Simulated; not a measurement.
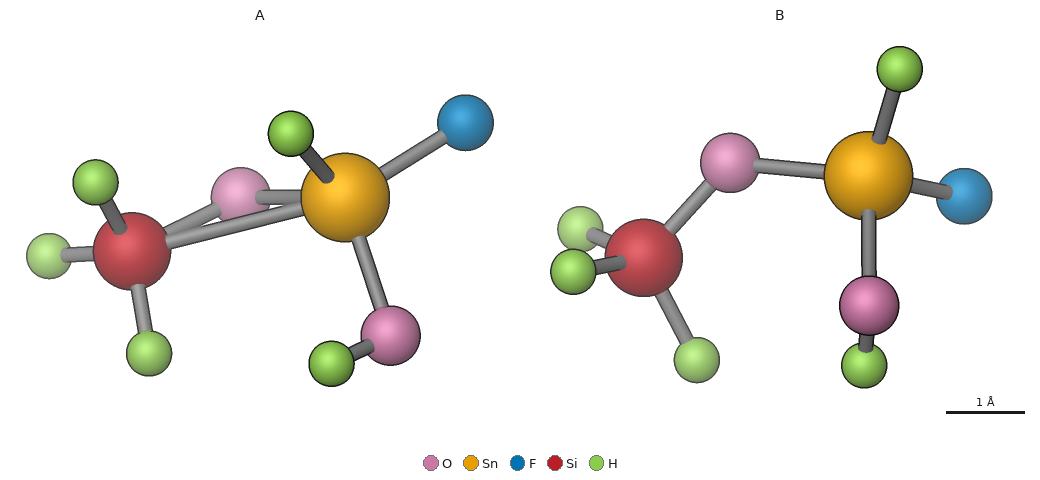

Two geometries of SnSiH5O2F (coarse preliminary run), drawn at one scale. One is the start of a relaxation, the other its converged end. The picture is a ball-and-stick view, seen at a tilt.

Method: RKS PBE-D4/def2-SVP. (force threshold 0.03 eV/Å; at most 200 steps)

Q: Which one is relaxed?

A: Structure B is the relaxed one. The start comes from a force field. After 22 accepted moves (27 points after the start) the energy has fallen by 15.7 kcal/mol. Largest force component: 2.2 eV/Å at the start, 0.017 eV/Å at the end. The line search rejected the trial steps at points 4, 7, 13, 16, 22 of the run, counted from 0. The largest move after the best rigid fit is that of an H atom, 1.43 Å. By element the largest moves are H 1.43 Å, F 1.14 Å, O 1.12 Å, Sn 0.43 Å, Si 0.14 Å. Among the contacts that change: Si–Sn 2.945 → 3.294 Å, H–Si 1.435 → 1.512 Å, H–O 1.047 → 0.979 Å, H–Sn 1.767 → 1.707 Å. Bond angles that change, for instance: Sn–O–Si 103.9° → 127.2°, Sn–O–H 104.4° → 109.6°, O–Sn–O 113.2° → 108.0°. Among other motions, torsion angles change about O–Sn by about 150°, O–Sn by about 90°, O–Si by about 25°.

Cost: the run behind this (10 atoms in its input) took 39 s of wall time on 4 threads of Arm Neoverse V1. The command was `dft run in.yaml --threads 4 --pin off --events-out ev --progress --plain --max-ram 10444MiB`. The host was shared, so the time is rough. The program was a development build.
